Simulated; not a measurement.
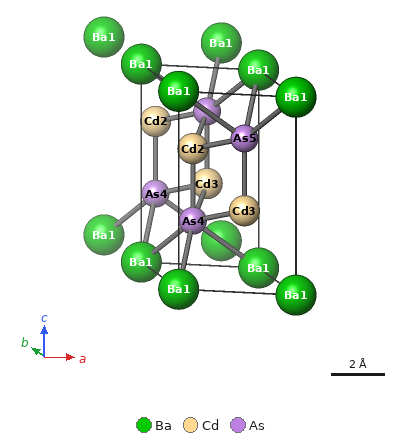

**Figure 1.** The input geometry (ball-and-stick view of the cell of the calculation, repeated 1 × 2 × 1, seen slightly off an axis; atoms are numbered from 1 in the order of the input). An atom can appear more than once, as a periodic image. Near neighbours in the periodic cell (some may lie outside the picture): Ba has 6 As at 3.33 Å; Cd has 4 As at 2.75 to 2.82 Å; As has 3 Ba at 3.33 Å and 4 Cd at 2.75 to 2.82 Å.

**Single-point calculation, with input and output: BaCd2As2 (part 1 of 2)**

BaCd2As2 (P-3m1, 5 atoms in the cell), computed with DFT, HSE06, plane waves, PAW, no spin polarisation (unnamed code).

The structure was built on a prototype by a generator; it need not be a known phase. The geometry comes from this level: r2SCAN. Figures and captions count atoms from 1; the log counts them from 0 in places.

**Input file**
```yaml
crystal:
  lattice:
    - [4.5487085398, 0.0, 0.0]
    - [-2.2743542699, 3.9392971499, 0.0]
    - [0.0, 0.0, 7.7336240952]
  atoms:
    - { symbol: Ba, position: [0.0, 0.0, 0.0] }
    - { symbol: Cd, position: [0.3333333333, 0.6666666667, 0.629096215] }
    - { symbol: Cd, position: [0.6666666667, 0.3333333333, 0.370903785] }
    - { symbol: As, position: [0.3333333333, 0.6666666667, 0.2642413902] }
    - { symbol: As, position: [0.6666666667, 0.3333333333, 0.7357586098] }
kpoints:
  mp_grid: { grid: [6, 6, 2] }
hamiltonian:
  xc: hse06
scf:
  occupations: { method: fixed }
  n_extra_bands: 5
output:
  forces: true
  stress: true
  eigenvalues: true
  write_density: true
  write_potential: true
  elf: true
  volumetric_format: npy
```

Run on 4 threads of Arm Neoverse V1, 112 GiB of memory available, shared host.

Command:
```bash
dft run input.yaml --threads 4 --pin off --max-ram 4608MiB --backend cpu --events-out ev --progress --plain --runs-dir out
```

**The program's output**
```
Warning: output.stress: scf.convergence.dr2_threshold = 1e-7 eV (the SCF's general default) is looser than the 5e-10 eV advised for a printed stress (1e-10 eV for each atom of the cell: 5). What an SCF threshold leaves in a stress goes as its square root, and in the free energy as the threshold itself, and one threshold admits the most on a small cell: of the crystals measured, under no hybrid functional and no lock of the moments, on runs that ended without the residual-converged pass, on stresses that held no estimate of that error, the worst erred by over 100 MPa in a component at 1e-7 eV an atom and by under 5 at 1e-10. Set scf.convergence.dr2_threshold to 5e-10 eV or tighter. The threshold is an SCF's pass mark: one that does not reach it within its budget of iterations ends unconverged, or closes short of it on a stop that the run arms, and scf.convergence.dr2_threshold's page says what that costs each kind of run
Warning: output.stress: scf.exx.energy_threshold = 1e-6 eV is looser than the 5e-8 eV advised for a stress under a hybrid functional (1e-8 eV for each atom of the cell: 5). Every SCF of the exchange loop can meet its threshold on dr2 while the loop round them stops early: no threshold on dr2 bounds what that leaves in the stress. Set scf.exx.energy_threshold to 5e-8 eV or tighter. The threshold is the loop's pass mark: a loop that does not reach it within its budget of cycles ends unconverged, and scf.exx.energy_threshold's page has the law
scf.n_extra_bands = 5 over 40 filled bands (N_el = 80.0): the run solves 45 bands
Engine: dft, aarch64-unknown-linux-gnu
Pseudopotentials: kind: paw
Pseudopotential: Ba, paw, valence charge 10, recommended cutoff 420 eV (normal), Ba.paw
Pseudopotential: Cd, paw, valence charge 20, recommended cutoff 420 eV (normal), Cd.paw
Pseudopotential: As, paw, valence charge 15, recommended cutoff 420 eV (normal), As.paw
Functional definition: HSE06
  parameter a = 0.25
  parameter omega = 0.11/bohr
  exchange = pbe_x - a*pbe_x_sr(omega) + a*exact_x_sr(omega)
  correlation = pbe_c
davidson cushion auto → on  (no smearing: the cushion is to keep the highest requested band from converging to the state above it; pin scf.eigensolver.cushion to override)
Crystal: 5 atoms, lattice volume = 138.577 Å³
Basis set: ecut = 420 eV, 2695 PW (Γ), exchange–correlation on 64×64×108 points (8 copies of the dense FFT grid, shifted against one another)
Bands: 45, of which v1, the nominal top of the filled ones, is band 40 counted from 1 (39 counted from 0)
Symmetry: 12 space group operations
Space group: P-3m1 (ITA 164), of the structure as read, at distance tolerance 5.2e-5 Å
k-points: 14 of 72
Non-local potential: Ba, projectors of the file, l = 0: 3, l = 1: 2, l = 2: 2, l = 3: 2
Non-local potential: Cd, projectors of the file, l = 0: 3, l = 1: 2, l = 2: 2, l = 3: 1
Non-local potential: As, projectors of the file, l = 0: 2, l = 1: 2, l = 2: 3, l = 3: 1
PAW form: soft (Blöchl's): semilocal exchange-correlation on the pseudo side does not see the compensation charge
PAW frozen core: Ba, regenerated for the run's functional, and the local potential with it (the file was generated under x = pbe(κ = 0.804, μ = 0.2195149727645171), c = pbe(β = 0.06672455060314922))
PAW frozen core: Cd, regenerated for the run's functional, and the local potential with it (the file was generated under x = pbe(κ = 0.804, μ = 0.2195149727645171), c = pbe(β = 0.06672455060314922))
PAW frozen core: As, regenerated for the run's functional, and the local potential with it (the file was generated under x = pbe(κ = 0.804, μ = 0.2195149727645171), c = pbe(β = 0.06672455060314922))
PAW one-centre angular grid: Ba, 194 points (default); XC on 64 Gauss nodes
PAW one-centre angular grid: Cd, 590 points (default); XC on 64 Gauss nodes
PAW one-centre angular grid: As, 590 points (default); XC on 64 Gauss nodes
Initial density: superposition of atomic densities (neutral atoms: chi_scale 0, normalization atom), corrected by the library's trained network
Initial wavefunctions: pseudopotential atomic-orbital guess
Functional: x = pbe(κ = 0.804, μ = 0.2195149727645171), c = pbe(β = 0.06672455060314922), warm-up for x = pbe(κ = 0.804, μ = 0.2195149727645171) + 0.25 (exact − pbe) at short range (hse, ω = 0.20786987370883472 Å⁻¹), c = pbe(β = 0.06672455060314922); HSE06 as pw.x's `hse` composes it (authors' and Libxc's form: `xc: wpbeh`)
SCF iter   1: F=—  HF=-32173.981158 eV  |F-HF|=—  |Δ(HF+E_count)|=         —  Δρ=1.72e-3  dr2=7.20e-3  ethr=1.77e-3  ⟨swp⟩=13.1  Hψ=2937  notcnv=0
preconditioner: auto → none  [insulator: Δε(μ)=0.244 eV  Ē_g=10.176 eV  n_scr=36 (ndim 8)  ℏωp=20.4 eV  f_vac=0.054]
SCF iter   2: F=—  HF=-32173.981330 eV  |F-HF|=—  |Δ(HF+E_count)|=   1.72e-4  Δρ=7.65e-4  dr2=3.24e-3  ethr=9.00e-6  ⟨swp⟩=6.1  Hψ=2044  notcnv=0  defer=1
SCF iter   3: F=—  HF=-32173.980948 eV  |F-HF|=—  |Δ(HF+E_count)|=   3.82e-4  Δρ=4.69e-4  dr2=9.70e-4  ethr=4.05e-6  ⟨swp⟩=4.6  Hψ=1620  notcnv=0
SCF iter   4: F=—  HF=-32173.980856 eV  |F-HF|=—  |Δ(HF+E_count)|=   9.16e-5  Δρ=2.28e-4  dr2=9.95e-5  ethr=1.21e-6  ⟨swp⟩=4.0  Hψ=1494  notcnv=0  defer=2
iter 5 solved again at ethr=7.92e-9 eV; its pass at ethr=1.24e-7 eV (dr2=6.34e-6 eV) is discarded
SCF iter   5: F=-32173.980886 eV  HF=-32173.980882 eV  |F-HF|=3.77e-6  |Δ(HF+E_count)|=   2.60e-5  Δρ=6.69e-5  dr2=6.35e-6  ethr=7.92e-9  ⟨swp⟩=3.6  Hψ=3194  notcnv=0
SCF 1 stopped early in 5 iterations: F = -32173.980886 eV  dr2 = 6.35e-6
  greatest PAW one-centre occupation: 1.000 electrons in one spin orbital (limit 2), on the Cd atom at site 2 (counted from 0), in its partial waves of l = 0
Initial density: handed on by an earlier stage of this run
Initial wavefunctions: those handed on with the density
Functional: x = pbe(κ = 0.804, μ = 0.2195149727645171) + 0.25 (exact − pbe) at short range (hse, ω = 0.20786987370883472 Å⁻¹), c = pbe(β = 0.06672455060314922); HSE06 as pw.x's `hse` composes it (authors' and Libxc's form: `xc: wpbeh`)
Exchange kernel: α = 0.2500, screened, ω = 0.2079 Å⁻¹, Wigner–Seitz truncation, v(0) = 1041.6704 eV·Å³, q-mesh 6×6×2, nearest image of the exchange supercell L = 15.47 Å, pair-density grid 24×24×36, without the augmentation charges, whose exchange is taken in its separable form by FFT convolution over the k-point mesh (sized by the pseudopotential files, 27×27×54 at the most), smooth part of the exact exchange by density-matrix convolution
Frozen-core exchange: fock
SCF iter   1: F=—  HF=-32188.893782 eV  |F-HF|=—  |Δ(HF+E_count)|=         —  Δρ=6.24e-3  dr2=4.80e-2  ethr=7.93e-8  ⟨swp⟩=9.9  Hψ=3908  notcnv=0
preconditioner: auto → none  [insulator: Δε(μ)=0.878 eV  Ē_g=11.922 eV  n_scr=36 (ndim 8)  ℏωp=20.4 eV  f_vac=0.051]
SCF iter   2: F=—  HF=-32188.869970 eV  |F-HF|=—  |Δ(HF+E_count)|=   2.38e-2  Δρ=2.52e-3  dr2=1.16e-2  ethr=7.93e-8  ⟨swp⟩=7.8  Hψ=3172  notcnv=0  defer=7
SCF iter   3: F=—  HF=-32188.869120 eV  |F-HF|=—  |Δ(HF+E_count)|=   8.50e-4  Δρ=1.27e-3  dr2=5.55e-3  ethr=7.93e-8  ⟨swp⟩=7.0  Hψ=2784  notcnv=0  defer=11
SCF iter   4: F=—  HF=-32188.889287 eV  |F-HF|=—  |Δ(HF+E_count)|=   2.02e-2  Δρ=1.31e-3  dr2=1.78e-3  ethr=7.93e-8  ⟨swp⟩=7.4  Hψ=2871  notcnv=0  defer=7
SCF iter   5: F=—  HF=-32188.888923 eV  |F-HF|=—  |Δ(HF+E_count)|=   3.64e-4  Δρ=6.42e-4  dr2=4.42e-4  ethr=7.93e-8  ⟨swp⟩=4.5  Hψ=2283  notcnv=0
SCF iter   6: F=—  HF=-32188.888820 eV  |F-HF|=—  |Δ(HF+E_count)|=   1.03e-4  Δρ=1.32e-4  dr2=1.04e-4  ethr=7.93e-8  ⟨swp⟩=4.0  Hψ=1990  notcnv=0
SCF iter   7: F=—  HF=-32188.889372 eV  |F-HF|=—  |Δ(HF+E_count)|=   5.52e-4  Δρ=1.47e-4  dr2=9.54e-5  ethr=2.26e-8  ⟨swp⟩=5.4  Hψ=2183  notcnv=0
SCF iter   8: F=-32188.889346 eV  HF=-32188.889348 eV  |F-HF|=1.20e-6  |Δ(HF+E_count)|=   2.46e-5  Δρ=3.33e-5  dr2=4.68e-6  ethr=2.26e-8  ⟨swp⟩=4.6  Hψ=1817  notcnv=0
SCF 2 stopped early in 8 iterations: F = -32188.889346 eV  dr2 = 4.68e-6
  Residual-converged pass: ⟨swp⟩=4.0  Hψ=2095  notcnv=0  max |occ|·‖R‖ = 5.8e-6 eV (tolerance 6.7e-6 eV)  dr2=4.77e-6  dr2_onsite=2.21e-7  max |Δocc| = 0.0e0
hybrid outer 1: dexx = +2.479e-2 eV, tail = 1.30e-4 eV
Exchange kernel: α = 0.2500, screened, ω = 0.2079 Å⁻¹, Wigner–Seitz truncation, v(0) = 1041.6704 eV·Å³, q-mesh 6×6×2, nearest image of the exchange supercell L = 15.47 Å, pair-density grid 24×24×36, without the augmentation charges, whose exchange is taken in its separable form by FFT convolution over the k-point mesh (sized by the pseudopotential files, 27×27×54 at the most), smooth part of the exact exchange by density-matrix convolution
Frozen-core exchange: fock
SCF iter   1: F=—  HF=-32188.889899 eV  |F-HF|=—  |Δ(HF+E_count)|=         —  Δρ=4.38e-5  dr2=1.16e-6  ethr=8.15e-7  ⟨swp⟩=3.8  Hψ=1445  notcnv=0
preconditioner: auto → none  [insulator: Δε(μ)=0.916 eV  Ē_g=11.862 eV  n_scr=36 (ndim 8)  ℏωp=20.4 eV  f_vac=0.054]
SCF iter   2: F=—  HF=-32188.889902 eV  |F-HF|=—  |Δ(HF+E_count)|=   2.64e-6  Δρ=1.38e-5  dr2=2.83e-7  ethr=1.27e-9  ⟨swp⟩=5.1  Hψ=2633  notcnv=0  defer=1
SCF iter   3: F=—  HF=-32188.889902 eV  |F-HF|=—  |Δ(HF+E_count)|=   8.67e-8  Δρ=7.92e-6  dr2=1.59e-7  ethr=1.73e-10  ⟨swp⟩=4.0  Hψ=1741  notcnv=0  defer=3
SCF iter   4: F=—  HF=-32188.889903 eV  |F-HF|=—  |Δ(HF+E_count)|=   9.29e-7  Δρ=3.10e-6  dr2=4.09e-8  ethr=4.12e-11  ⟨swp⟩=6.0  Hψ=2404  notcnv=0  defer=1
SCF iter   5: F=—  HF=-32188.889903 eV  |F-HF|=—  |Δ(HF+E_count)|=   1.16e-8  Δρ=9.91e-7  dr2=2.44e-9  ethr=4.12e-11  ⟨swp⟩=3.4  Hψ=1501  notcnv=0
SCF iter   6: F=-32188.889903 eV  HF=-32188.889903 eV  |F-HF|=6.37e-10  |Δ(HF+E_count)|=   1.54e-8  Δρ=5.25e-7  dr2=7.12e-10  ethr=3.25e-12 (applied; sched 1.12e-12)  ⟨swp⟩=6.7  Hψ=2032  notcnv=0  defer=8
SCF 3 converged in 6 iterations: F = -32188.889903 eV  dr2 = 7.12e-10
  Residual-converged pass: ⟨swp⟩=3.4  Hψ=1492  notcnv=0  max |occ|·‖R‖ = 6.5e-7 eV (tolerance 6.6e-7 eV)  dr2=7.13e-10  dr2_onsite=3.84e-10  max |Δocc| = 0.0e0
```

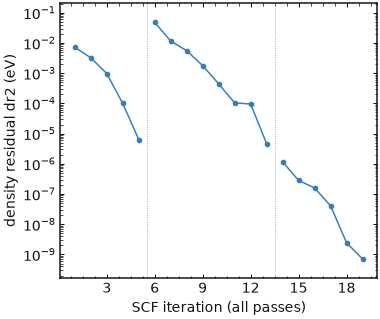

**Figure 2.** Convergence of the self-consistent field: density residual dr2 against the SCF iteration. The run starts with a semilocal functional; after that each stretch between dotted lines is one SCF of the hybrid functional between two exact rebuilds of the exchange operator by the outer loop. Early passes are stopped at a loose threshold. The passes take 5, 8 and 6 iterations.

```
hybrid outer 2: dexx = +1.433e-6 eV, tail = 6.90e-8 eV, Δε = 2.16e-3 eV (about 7.18e-5 eV left of the loop's levels), ΔF = 1.69e-3 eV/Å (tail 7.92e-4)
hybrid SCF converged: 2 outer / 14 inner (+5 warm-up), last move |dexx| = 1.43e-6 eV, tail = 6.90e-8 eV
Stability not checked: this state was not tested for a lower state beside it, because the functional holds exact exchange (a hybrid, or Hartree-Fock), whose exchange loop this test does not read (fock_operator; see scf.lower_state_search)
Free energy (F): -32188.889903 eV
Frozen-core exchange: fock
Harris-Foulkes:  -32188.889903 eV  (|F-HF|=6.37e-10)
Internal energy: -32188.889903 eV  (E = F + TS)
E sigma→0 (E₀):  -32188.889903 eV
Fermi energy:    9.540335 eV
--- Per-component energies (eV) ---
  E_band       = -1655.965990
  E_kinetic    = 1385.223851
  E_local      = -12544.819752  (includes V_loc(G=0)·N_el)
  E_nonlocal   = -1218.251961
  E_hartree    = 6167.909164
  E_xc         = -546.122183
  E_vxc        = -588.429441  (∫ρ·V_xc dr)
  E_exx        = -317.398910  (= α·E_x^exact, valence–valence)
  E_paw        = -16893.859189  (= ΣΔE_a)
  E_vpaw       = -390.712309  (= ΣTr[D̂ρ^β])
  E_aug_tail   = 0.000040  (compensation charges beyond the density's cutoff)
  E_ewald      = -8218.698238
  E_core_change = -2.872726  (= ΣΔE_core)
  E_smearing   = -0.000000  (= −TS)
  E_closure    = 0.000000  (closes the sum)
  Σ components = -32188.889903   (vs F -32188.889903, Δ=3.64e-12)
--- Forces (eV/Å), atoms counted from 1 ---
  atom   1  Ba     0.00000000     0.00000000     0.00000000
  atom   2  Cd     0.00000000    -0.00000000     0.00488148
  atom   3  Cd    -0.00000000     0.00000000    -0.00488148
  atom   4  As    -0.00000000    -0.00000000    -0.03686742
  atom   5  As     0.00000000     0.00000000     0.03686742
  max |Σ_I F_I| component: 9.25e-18 eV/Å
--- Stress (GPa, compression-positive) ---
       -0.004135       0.000000       0.000000
        0.000000      -0.004135       0.000000
        0.000000       0.000000       0.067617
  P = ⅓ Tr σ = 0.0198 GPa (0.198 kbar)
```

Time and hardware: the HSE06 single point behind this (5 atoms in its input) took 58 s of wall time on 4 threads of Arm Neoverse V1. The machine was shared, so the time is rough. The unnamed code was a development build.
